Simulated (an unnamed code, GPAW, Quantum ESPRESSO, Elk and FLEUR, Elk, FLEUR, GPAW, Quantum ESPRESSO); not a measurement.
## Fe in 5 programs: moments and magnetic orders

Aim: run the same typed orders of Fe in the unnamed code, GPAW, Quantum ESPRESSO, Elk and FLEUR, with one cell, functional, mesh and smearing, and see how far moments and energies hang on the program.

Main program and level: unnamed code, GPAW, Quantum ESPRESSO, Elk and FLEUR; PBE, collinear spins, no spin–orbit coupling, Fermi–Dirac smearing of 0.05 eV.

The database entry behind the starting cell differs from later determinations by our own check (about 0.2 % short), so it need not match the best structure at ambient conditions.

### 1. Set-up

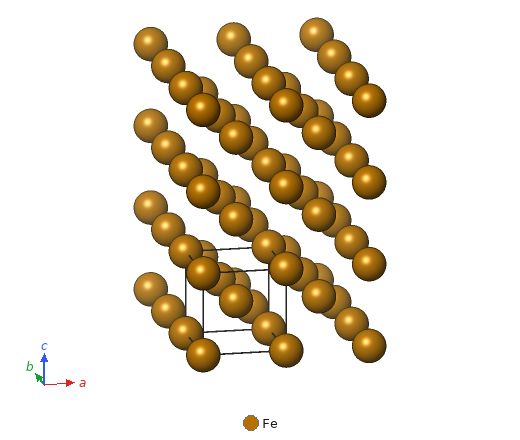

The starting structure, seen slightly off an axis (iron orange). 2×3×3 cells are drawn. This picture shows the conventional cell, with its axes. Some periodic images of atoms are drawn too.

### 2. Parallel start in the unnamed code

Plane waves with its own PAW files (soft_1), which freeze the core. Its search for a lower state at the end was switched off for all its runs here.

Contents of input.yaml:

```yaml
crystal:
  lattice:
    - [-1.43024, 1.43024, 1.43024]
    - [1.43024, -1.43024, 1.43024]
    - [1.43024, 1.43024, -1.43024]
  atoms:
    - { symbol: Fe, position: [0.0, 0.0, 0.0], spin: 2.8 }
magnetization:
  spin_polarized: true
kpoints:
  mp_grid: { grid: [16, 16, 16] }
hamiltonian:
  xc: pbe
  pseudopotentials: { kind: paw, paw: { folder: soft_1 } }
scf:
  occupations: { method: fermi_dirac, width: 0.05 }
  lower_state_search: "off"
checkpoint:
  write: ground.run
  compress: false
  write_wavefunctions: false
  write_every: 100000
output:
  write_density: true
  write_potential: true
  elf: true
  volumetric_format: npy
```

Started as:

```sh
$ dft run input.yaml --threads 4 --pin off --max-ram 8192MiB --backend cpu --events-out ev --progress --plain --runs-dir out
```

Numbers of over 12 decimals in the logs are rounded to 6 here.

The log of the run:

```text
Engine: dft, x86_64-unknown-linux-gnu
Pseudopotentials: kind: paw
Pseudopotential: Fe, paw, valence charge 16, recommended cutoff 420 eV (normal), soft_1/Fe.paw
Functional definition: PBE
  parameter kappa = 0.804
  parameter beta = 0.066725
  exchange = pbe_x(kappa = kappa, mu = beta*pi^2/3)
  correlation = pbe_c(beta = beta)
Crystal: 1 atoms, lattice volume = 11.703 Å³
Basis set: ecut = 420 eV, 225 PW (Γ)
Bands: 14, of which v1, the nominal top of the filled ones, is band 8 counted from 1 (7 counted from 0)
Symmetry: 48 space group operations
Space group: Im-3m (ITA 229), of the structure as read, at distance tolerance 2.3e-5 Å
Magnetic group: BNS 229.140 (UNI 1642), of the structure as read, at distance tolerance 2.3e-5 Å
k-points: 145 of 4096
Non-local potential: Fe, projectors of the file, l = 0: 3, l = 1: 2, l = 2: 3, l = 3: 1
PAW form: soft (Blöchl's): semilocal exchange-correlation on the pseudo side does not see the compensation charge
PAW one-centre angular grid: Fe, 590 points (default); XC on 64 Gauss nodes
Initial density: superposition of atomic densities (chi_scale 0.1, normalization cell)
Starting moments: Σ|m| = 2.8 μB on 1 of 1 site
Initial wavefunctions: pseudopotential atomic-orbital guess
Functional: x = pbe(κ = 0.804, μ = 0.219515), c = pbe(β = 0.066725)
iter 1 solved again at ethr=1.45e-3 eV; its pass at ethr=3.10e-3 eV (dr2=2.32e-1 eV) is discarded
SCF iter   1: F=—  HF=-4480.321013 eV  |F-HF|=—  |Δ(HF+E_count)|=         —  Δρ=5.65e-2 (↑5.65e-2 ↓3.10e-2)  dr2=2.34e-1  dr2_m=1.42e-1  M=2.347 μB ∫|m|=2.366 μB  β_m=0.30  ethr=1.45e-3  ⟨swp⟩=1.0  Hψ=25910  notcnv=0
[...]
SCF 1 converged in 13 iterations: F = -4480.483985 eV  dr2 = 4.54e-9
[...]
SCF converged after 13 iterations
Magnetization: 2.2439 μB (9.1219 up, 6.8781 down)
Absolute magnetization: 2.3647 μB (∫|ρ↑−ρ↓|, with the PAW one-centre terms)
Spin contamination: 0.0401 ħ² per cell (⟨S²⟩ above its minimum at these occupations)
Per-site moments (μB) at R_I (Å): [(2.293734, 1.021865)]
Free energy (F): -4480.483985 eV
Harris-Foulkes:  -4480.483985 eV  (|F-HF|=7.46e-10)
Internal energy: -4480.475574 eV  (E = F + TS)
E sigma→0 (E₀):  -4480.479780 eV
Entropy (-TS):   -0.008411 eV (-8.411 meV/atom)
Fermi energy:    17.752111 eV
--- Per-component energies (eV) ---
  E_band       = -223.088371
  E_kinetic    = 329.806824
  E_local      = -2149.490776  (includes V_loc(G=0)·N_el)
  E_nonlocal   = 289.363309
  E_hartree    = 886.994241
  E_xc         = -110.440544
  E_vxc        = -141.854380  (∫ρ·V_xc dr)
  E_paw        = -1381.761963  (= ΣΔE_a)
  E_vpaw       = -324.904774  (= ΣTr[D̂ρ^β])
  E_aug_tail   = -0.001079  (compensation charges beyond the density's cutoff)
  E_ewald      = -2344.945586
  E_smearing   = -0.008411  (= −TS)
  E_closure    = 0.000000  (closes the sum)
  Σ components = -4480.483985   (vs F -4480.483985, Δ=0.00e0)
--- Band table (eV; the first three rows and the last of 290) ---
  k-point 0 ↑: bands = [... 4 lower, 9.3983, 15.4973, 15.4973, 15.4973, 16.6673, 16.6673, 41.8688, 41.8688, ... 2 higher]
  k-point 1 ↑: bands = [... 4 lower, 9.5570, 15.4548, 15.4941, 15.5813, 16.6250, 16.6708, 40.9111, 41.6625, ... 2 higher]
  k-point 2 ↑: bands = [... 4 lower, 10.0212, 15.3351, 15.4683, 15.8252, 16.5346, 16.6820, 38.7034, 40.8966, ... 2 higher]
  k-point 144 ↓: bands = [... 4 lower, 14.9020, 14.9020, 20.0967, 20.0967, 20.0967, 27.6340, 27.6340, 27.6340, ... 2 higher]
```

Elapsed: 2.9 s, on 4 threads of Intel Xeon Platinum 8488C (Sapphire Rapids), shared host; peak memory 0.32 GiB.

The column dr2 measures how far the density is from self-consistency, as an energy; F and HF (Harris–Foulkes) agree once it is small.

Site moment by atom:

```tsv
atom	site moment (μB)
Fe1	2.29
```

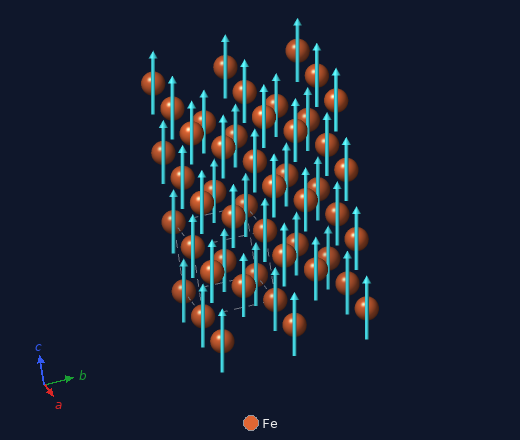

Site moment as arrows, the longest 2.29 μB. Up and down stand for the sign. Arrows give size and sign along the axis of quantisation, drawn up and down the page. 2×2×3 conventional cells are drawn. Some periodic images of atoms are drawn too.

The run ends ferromagnetic, with a net moment of 2.24 μB a cell.

### 3. GPAW: the parallel start

Plane waves with the program's own PAW setups, which fix its choice of frozen core and projectors.

Contents of order1.py:

```python
import json
import numpy as np
from ase import Atoms
from ase.parallel import paropen, parprint
from gpaw import GPAW

atoms = Atoms(['Fe'],
    cell=[[-1.43024, 1.43024, 1.43024],
         [1.43024, -1.43024, 1.43024],
         [1.43024, 1.43024, -1.43024]],
    scaled_positions=[[0.0, 0.0, 0.0]],
    pbc=True,
    magmoms=[2.8])
atoms.calc = GPAW(mode={'name': 'pw', 'ecut': 550},
    xc='PBE',
    kpts={'size': (16, 16, 16), 'gamma': True},
    occupations={'name': 'fermi-dirac', 'width': 0.05},
    convergence={'density': 1e-05, 'energy': 1e-05},
    maxiter=200,
    symmetry={'tolerance': 1e-4},
    txt='order1.txt')
e = atoms.get_potential_energy(force_consistent=True)
res = {'free_energy': e, 'energy_sigma0': atoms.get_potential_energy(), 'fermi_energy': atoms.calc.get_fermi_level()}
res['moments'] = atoms.get_magnetic_moments().tolist()
res['total'] = atoms.get_magnetic_moment()
parprint('site moments (muB):', np.round(res['moments'], 3))
parprint(f"total moment: {res['total']:.3f} muB")
parprint(f'free energy: {e:.6f} eV')
atoms.calc.write('order1.gpw')
n = atoms.calc.get_pseudo_density()
up, down = (atoms.calc.get_pseudo_density(spin=i) for i in (0, 1))
np.savez('grids.npz', density=n, spin=up - down)
with paropen('results.json', 'w') as f:
    json.dump(res, f)
```

Started as:

```sh
$ OMP_NUM_THREADS=1 mpirun -n 4 gpaw python order1.py > order1.log
```

The log of the run:

```text
site moments (muB): [2.28]
total moment: 2.241 muB
free energy: -9.025879 eV

--- order1.txt ---
Input parameters:
  mode=PW(ecut=550),
  convergence={'density': 1e-05, 'energy': 1e-05},
  kpts=MonkhorstPack(size=(16, 16, 16), gamma=True),
  maxiter=200,
  occupations=Occupations(name='fermi-dirac', width=0.05),
  symmetry=Symmetry(tolerance=0.0001),
  xc=XC(name='PBE')

Diagonalizing LCAO Hamiltonian
Converting LCAO to pw mode

       Fe

Atoms  # Å, Bohr magnetons
|   | symbol |        x |        y |        z |    initial magnetic moments |
|---|--------|----------|----------|----------|-----------------------------|
| 0 |     Fe | 0.000000 | 0.000000 | 0.000000 | ( 0.0000,  0.0000,  2.8000) |

Number of symmetries: 48

BZ-sampling:
  Number of BZ points: 4096
  Number of IBZ points: 145

  Monkhorst-Pack size: [16, 16, 16]
  Monkhorst-Pack shift: [0.03125, 0.03125, 0.03125]

Plane wave coefficients: 370
Cutoff: 550.0 eV

Spin-components: 2 (collinear spins)
Bands:           9
Projectors:      6
Spin-degeneracy: 1
Datatype:        complex128

Parallelization:
  kpt:    4
  domain: 1
  band:   1

Density:
  Valence electrons: 8.0
  Components: 2
  Grid points: [14 14 14]
  Charge: 0.0  # |e|

Potential:
  Grid points: [14 14 14]

[... setups left out ...]
Reference energy: -34619.454600  # eV

convergence criteria:
- Maximum integral of absolute [dens]ity change: 1e-05 electrons / valence electron
- Maximum [total energy] change in last 3 cyles: 1e-05 eV / valence electron
- Maximum integral of absolute [eigenst]ate change: 4e-08 eV^2 / valence electron
maximum number of iterations: 200

SCF iterations
[...]
|iter:   7|   -9.021666 | -4.49 | -2.52 |  +2.2456|
|iter:   8|   -9.021625 | -5.74 | -3.11 |  +2.2389|
|iter:   9|   -9.021637c| -5.77 | -3.25 |  +2.2397|
|iter:  10|   -9.021642c| -7.27 | -3.84 |  +2.2406|
|iter:  11|   -9.021643c| -8.18c| -4.50 |  +2.2408|
|iter:  12|   -9.021643c| -9.03c| -5.67c|  +2.2408|

Converged in 12 steps
Energy contributions relative to reference atoms: (reference = -34619.454600)

Energy contributions:
  Kinetic:           6.895286
  Coulomb:          -5.838088
  Zero:              0.068099
  External:          0.000000
  Xc:              -10.142703
  Entropy:          -0.008473
  Spinorbit:         0.000000
  ----------------------------
  Free energy:      -9.025879
  Extrapolated:     -9.021643

dipole moment: (-3.503193, -3.503193, -3.503193)  # |e|*Ang

Total magnetic moment: (0.000000, 0.000000, 2.240775)

Local magnetic moments
|        x |        y |        z |
|----------|----------|----------|
| 0.000000 | 0.000000 | 2.279945 |  # Fe   0

Fermi level: 9.705
Eigenvalues  # (at kpt = [0.000, 0.000, 0.000])
| band index |      eig [eV] | occ [0-1] |      eig [eV] | occ [0-1] |
|------------|---------------|-----------|---------------|-----------|
|          0 |         1.330 |     1.000 |         1.480 |     1.000 |
|          1 |         7.453 |     1.000 |         9.426 |     0.996 |
|          2 |         7.453 |     1.000 |         9.426 |     0.996 |
|          3 |         7.453 |     1.000 |         9.426 |     0.996 |
|          4 |         8.615 |     1.000 |        11.419 |     0.000 |
|          5 |         8.615 |     1.000 |        11.419 |     0.000 |
|          6 |        35.375 |     0.000 |        39.328 |     0.000 |
|          7 |        39.132 |     0.000 |        39.328 |     0.000 |
|          8 |        39.132 |     0.000 |        41.858 |     0.000 |

No gap
No difference between direct/indirect transitions
```

The run ends ferromagnetic, with a net moment of 2.24 μB a cell, -0.003 μB from the unnamed code.

### 4. Parallel start in Quantum ESPRESSO

Plane waves with published pseudopotentials, named in the input.

Contents of pw.in:

```
&CONTROL
  calculation = 'scf'
  prefix = 'pwscf'
  outdir = './tmp'
  pseudo_dir = './pseudo'
  disk_io = 'nowf'
/
&SYSTEM
  ibrav = 0
  celldm(1) = 8
  nat = 1
  ntyp = 1
  ecutwfc = 40
  ecutrho = 280
  nbnd = 15
  occupations = 'smearing'
  smearing = 'fd'
  degauss = 0.00367493
  nspin = 2
  starting_magnetization(1) = 0.175
/
&ELECTRONS
  conv_thr = 2d-09
  electron_maxstep = 150
  mixing_beta = 0.3
/
ATOMIC_SPECIES
Fe     55.8450 fe_pbe_v1.5.uspp.F.UPF
CELL_PARAMETERS alat
  -0.3378452365606    0.3378452365606    0.3378452365606
   0.3378452365606   -0.3378452365606    0.3378452365606
   0.3378452365606    0.3378452365606   -0.3378452365606
ATOMIC_POSITIONS crystal
Fe      0.0000000000    0.0000000000    0.0000000000
K_POINTS automatic
16 16 16 0 0 0
```

Started as:

```sh
$ OMP_NUM_THREADS=1 mpirun -n 4 pw.x -nk 4 -in pw.in > pw.out
```

The log of the run:

```text
Program PWSCF v.7.5 starts
     [... lines left out ...]
     number of atoms/cell      =            1
     [... lines left out ...]
     number of electrons       =        16.00
     number of Kohn-Sham states=           15
     kinetic-energy cutoff     =      40.0000  Ry
     charge density cutoff     =     280.0000  Ry
     scf convergence threshold =      2.0E-09
     [... lines left out ...]
     48 Sym. Ops., with inversion, found
     [... lines left out ...]
     number of k points=   145  Fermi-Dirac smearing, width (Ry)=  0.0037
     [... lines left out ...]
     iteration # 11     ecut=    40.00 Ry     beta= 0.30
     [... lines left out ...]
     Magnetic moment per site  (integrated on atomic sphere of radius R)
     atom   1 (R=0.241)  charge= 14.4114  magn=  2.3417
     [... lines left out ...]
     the Fermi energy is    17.5180 ev
!    total energy              =    -250.34671095 Ry
     estimated scf accuracy    <          4.4E-10 Ry
     smearing contrib. (-TS)   =      -0.00058362 Ry
     [... lines left out ...]
     total magnetization       =     2.29 Bohr mag/cell
     absolute magnetization    =     2.42 Bohr mag/cell
     convergence has been achieved in  11 iterations
   JOB DONE.
```

The run ends ferromagnetic, with a net moment of 2.29 μB a cell, +0.042 μB from the unnamed code.

### 5. Elk: the parallel start

An all-electron run has no pseudopotential and relaxes the core; its errors come from the basis and the angular cutoffs instead.

Contents of elk.in:

```
tasks
  0
  33
  73

xctype
  20

rgkmax
  7.0

nempty
  12

swidth
  0.001837

reducebf
  0.5

epsengy
  1e-05

maxscl
  100

lmaxi
  3

spinpol
  .true.

sppath
  './'

avec
  -2.70276189248 2.70276189248 2.70276189248
  2.70276189248 -2.70276189248 2.70276189248
  2.70276189248 2.70276189248 -2.70276189248

atoms
  1
  'Fe.in'
  1
  0.0000000000 0.0000000000 0.0000000000   0.000000 0.000000 -0.140000

ngridk
  16 16 16

plot3d
  0 0 0
  1 0 0
  0 1 0
  0 0 1
  13 13 13
```

Started as:

```sh
$ OMP_NUM_THREADS=2 elk
```

The log of the run:

```text
┌─────────────────────────┐
│ Elk code version 11.2.3 │
└─────────────────────────┘

All units are atomic (Hartree, Bohr, etc.)

┌─────────────────────────────────────────────────┐
│ Ground-state run starting from atomic densities │
└─────────────────────────────────────────────────┘

Lattice vectors :
  -2.702761892       2.702761892       2.702761892
   2.702761892      -2.702761892       2.702761892
   2.702761892       2.702761892      -2.702761892

Species : 1 (Fe)
 muffin-tin radius :    2.315660459
 atomic positions (lattice), magnetic fields (Cartesian) :
  1 :   0.00000000  0.00000000  0.00000000    0.00000000  0.00000000 -0.14000000

Total number of atoms per unit cell :    1
Total muffin-tin volume :    52.01316115
 ratio of muffin-tin to unit cell volume :   0.6586123907

Spin treatment :
 spin-polarised
 global magnetic field (Cartesian) :    0.000000000       0.000000000       0.000000000
 collinear magnetisation in z-direction

Number of Bravais lattice symmetries :   48
Number of crystal symmetries         :   48
Crystal has inversion symmetry
Real symmetric eigensolver will be used

k-point grid :     16    16    16
k-point offset :    0.000000000       0.000000000       0.000000000
k-point set is reduced with full crystal symmetry group
Total number of k-points :      145

Muffin-tin radius times maximum |G+k| :    7.000000000
 using average radius
Maximum |G+k| for APW functions       :    3.022895681
Maximum (1/2)|G+k|²                   :    4.568949148
Maximum |G| for potential and density :    12.00000000
Constant for pseudocharge density :    7
 order of it for each species :   14
 order of it for pair densities of each species (exact exchange by exxq0 0: 14) :   10
Radial integration step length :    1

[...]
┌──────────────────────────────┐
│ Self-consistent loop started │
└──────────────────────────────┘

[... earlier loops left out ...]

┌──────────────────┐
│ Loop number : 18 │
└──────────────────┘

Energies :
 Fermi                       :     0.309619
 sum of occupied eigenvalues :     -736.45155792542
 electron kinetic            :      1290.0473169774
 core electron kinetic       :      1149.7547295121
 Coulomb                     :     -2506.9030309171
 Coulomb potential           :     -1953.8811720991
 nuclear-nuclear             :     -227.55628411202
 electron-nuclear            :     -2613.9513292785
 Hartree                     :      334.60458247343
 Madelung                    :     -1529.9624448676
 xc potential                :     -72.504593461631
 xc effective B-field        :    -0.113109
 external B-field            :      0.000000
 exchange                    :     -54.735805753858
 correlation                 :     -1.207975
 electron entropic           :    -0.30963255015023E-03
 total energy                :     -1272.7998039318
 (external B-field energy excluded from total)

Density of states at Fermi energy :    27.71536078
 (states/Hartree/unit cell)

Estimated indirect band gap :   0.5179721276E-03
 from k-point 19 to k-point 37
Estimated direct band gap   :   0.5316801324E-02
 at k-point 144

Charges :
 core                        :    10.00000000
 valence                     :    16.00000000
 interstitial                :    1.059264735
 muffin-tins (core leakage)
  species : 1 (Fe)
   atom 1                    :    24.94073527     ( -0.2237494119E-06)
 total in muffin-tins        :    24.94073527
 total calculated charge     :    26.00010461
 total charge                :    26.00000000
 error                       :   0.1046078986E-03

Moments :
 interstitial                :  -0.4491810260E-01
 muffin-tins
  species : 1 (Fe)
   atom 1                    :    2.292147123
 total in muffin-tins        :    2.292147123
 total moment                :    2.247229020

┌──────────────────────────────┐
│ Self-consistent loop stopped │
└──────────────────────────────┘

Wrote STATE.OUT
```

The run ends ferromagnetic, with a net moment of 2.25 μB a cell, +0.003 μB from the unnamed code.

(Part 1 of 2 ends here.)

[Logs and program files are shortened in this print: banners, set-up blocks, solver, clock and traceback lines can be left out without a mark of their own.]

[Logs are printed without paths, hosts, clocks, repeated set-up lines and the standing remarks that a program may print on its own settings, such as how far it seeks lower states.]

[Hosts, paths, dates, database ids (printed as entryN), source tags and the programs' standing remarks are cut or masked in the printed files.]

[Where a cell is said to come from a database of computed structures, the database is the Materials Project.]
